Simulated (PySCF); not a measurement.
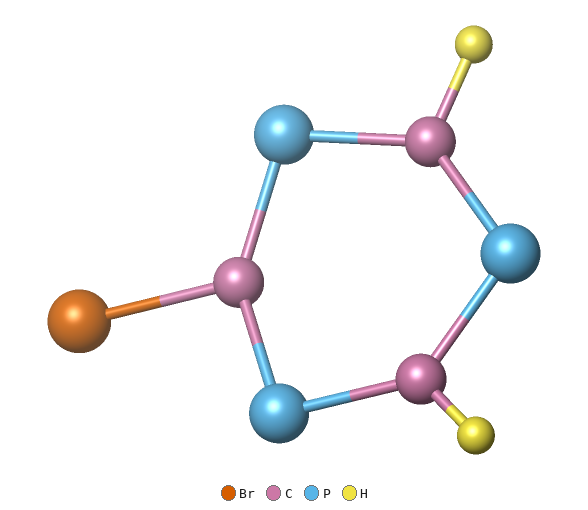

Geometry: a frame of a GFN2-xTB molecular-dynamics simulation, not a minimum. Level of theory: PBE0/pcSseg-1, gas phase (PySCF 2.14.0).

**Give the HOMO energy (Kohn–Sham orbital) at this level.**

−7.31 eV.

**Estimate the LUMO energy (Kohn–Sham orbital).**

−2.94 eV.

**Estimate the dipole moment.**

1.22 D.

Timing: the PBE0/pcSseg-1 NMR shielding run behind this (9 atoms in its input) took 67 s on one thread (processor not recorded).
